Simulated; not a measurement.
Single-point calculation, with input and output: SiH3Cl

SiH3Cl, SMILES [SiH3]Cl, computed with CCSD(T)/def2-TZVPP, RHF.

The geometry was optimised with B3LYP/def2-SVP.

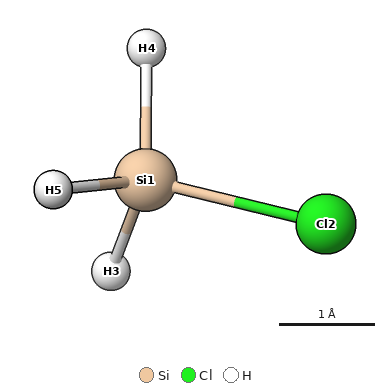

Fig. 1: The structure (ball-and-stick view, seen at a tilt; atoms are numbered from 1 in the order of the input).

Summary

| quantity | value |
| --- | --- |
| outcome | converged |
| total energy | −750.619220 hartree |
| SCF energy | −750.247811 hartree |
| MP2 energy | −750.568291 hartree |
| CCSD energy | −750.606460 hartree |
| correlation energy | −0.371409 hartree |
| (T) correction | −0.012760 hartree |
| basis functions | 126 |
| T1 diagnostic | 0.009 |
| SCF solution under orbital rotations | stable |
| hardware | 1 thread of Arm Neoverse V2, 24 GiB of memory available, shared host |
| wall time | 3.6 s |
| peak memory | 0.41 GiB |

Input file
```yaml
crystal:
  periodic: [false, false, false]
  atoms:
    - {symbol: Si, position_ang: [-0.109277, 0.017834, -0.030358]}
    - {symbol: Cl, position_ang: [1.865418, -0.520884, 0.334893]}
    - {symbol: H, position_ang: [-0.961422, -0.486455, 1.078953]}
    - {symbol: H, position_ang: [-0.544604, -0.584042, -1.318481]}
    - {symbol: H, position_ang: [-0.200216, 1.500048, -0.106507]}
basis:
  gaussian:
    orbitals: def2-TZVPP
correlation:
  method: ccsd_t
  frozen_orbitals: {Cl: 5, H: 0, Si: 5}
scf:
  omitted_lower_state_checks: [cluster_reference, increment]
```

Command:
```bash
dft run run.yaml --threads 1 --pin off --max-ram 3480MiB --events-out events.jsonl --progress --plain --runs-dir runs
```

The program's output
```
Functional definition: HF
  name "HF"
  exchange = exact_x
  correlation = 0
these checks for a lower state are left out or cut short: cluster_reference, increment
717 factors; integrals over basis functions are off by at most 8.0e-4 eV
mean field evaluation 1: about -20414.3474 eV, gradient 1.3e1 eV
mean field evaluation 2: about -20414.4659 eV, gradient 1.4e1 eV
mean field evaluation 4: about -20415.2695 eV, gradient 1.8e0 eV
mean field evaluation 8: about -20415.2829 eV, gradient 6.5e-2 eV
mean field -20415.28295825 eV, -750.2478107397 hartree, gradient 2.3e-6 eV, S^2 0.000000; 0 other end points of the search recorded, 0 dependent functions left out
10 core orbitals not correlated: weight in the atoms' cores, before any rotation towards them, 1.000 or more for the frozen orbitals, at most 0.000 for the correlated occupied ones
reference -20415.28295825 eV, -750.2478107397 hartree; 7, 7 occupied and 109, 109 virtual orbitals, 717 factors
second order -8.72071044 eV of doubles, -0.00000000 eV of singles
cycle   1  -9.46447633 eV  change   -7.4e-1 eV  update   6.2e-2
cycle   2  -9.74107744 eV  change   -2.8e-1 eV  update   1.9e-2
cycle   3  -9.76324644 eV  change   -2.2e-2 eV  update   6.1e-3
cycle   4  -9.75966561 eV  change    3.6e-3 eV  update   1.7e-3
cycle   5  -9.75936409 eV  change    3.0e-4 eV  update   4.9e-4
cycle   6  -9.75933587 eV  change    2.8e-5 eV  update   1.4e-4
cycle   7  -9.75933215 eV  change    3.7e-6 eV  update   3.6e-5
cycle   8  -9.75934410 eV  change   -1.2e-5 eV  update   1.1e-5
perturbative correction -0.34722103 eV, -0.0127601374 hartree
Total energy: -20425.38952338 eV, -750.6192201579 hartree
Checks for a lower state left out: cluster_reference, increment
```
